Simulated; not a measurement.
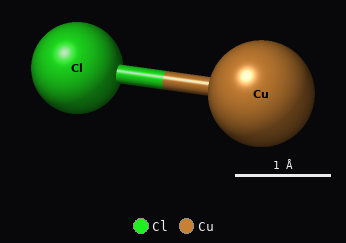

Fig. 1: The structure (ball-and-stick view, seen at a tilt). Sticks mark near contacts.

**CuCl: single-point calculation**

- system: CuCl, multiplicity 3, SMILES [Cl][Cu]
- method: BHLYP/STO-3G, UKS

The geometry is that of the parent species in another charge or spin state. The geometry comes from this level: PBE0-D4/def2-TZVP.

Input
```yaml
basis:
  gaussian:
    orbitals: STO-3G
crystal:
  periodic: [false, false, false]
  atoms:
    - {symbol: Cl, position_ang: [0.898300, -0.345200, 0.446400]}
    - {symbol: Cu, position_ang: [-0.868800, 0.285000, -0.442400]}
magnetization:
  spin_polarized: true
  initial_magnetization: 2
hamiltonian:
  xc: {name: BHLYP}
accuracy: high
```

Run on 1 thread of Arm Neoverse V1, 24 GiB of memory available, shared host.

Run as:
```bash
dft run molecule.yaml --threads 1 --pin off --max-ram 2610MiB --events-out events.jsonl --progress --plain --runs-dir runs
```

Log
```
Functional definition: BHLYP
  name "BHLYP"
  parameter a = 0.5
  exchange = (1 - a)*b88_x + a*exact_x
  correlation = lyp_c
371 factors; integrals over basis functions are off by at most 5.1e-9 eV
mean field evaluation 1: about -56209.4685 eV, gradient 7.3e1 eV
mean field evaluation 2: about -56261.4950 eV, gradient 9.3e1 eV
mean field evaluation 4: about -56346.3015 eV, gradient 1.1e2 eV
mean field evaluation 8: about -56455.0942 eV, gradient 3.8e1 eV
mean field evaluation 16: about -56517.5181 eV, gradient 5.1e-3 eV
mean field evaluation 32: about -56517.6211 eV, gradient 2.6e-8 eV
mean field evaluation 64: about -56514.1175 eV, gradient 9.7e-2 eV
mean field evaluation 96: about -56517.6062 eV, gradient 3.0e-1 eV
mean field -56517.62111883 eV, -2076.9842670975 hartree, gradient 3.7e-8 eV, S^2 2.008604; 9 other end points of the search recorded, 0 dependent functions left out
reference -56517.62113578 eV, -2076.9842677202 hartree; 24, 22 occupied and 3, 5 virtual orbitals, 371 factors
Total energy: -56517.62113578 eV, -2076.9842677202 hartree
```

Results in brief

```tsv
quantity	value
outcome	converged
total energy	−2076.984268 hartree
basis functions	27
⟨S²⟩	2.009
SCF solution under orbital rotations	stable
wall time	16 s
peak memory	0.15 GiB
```
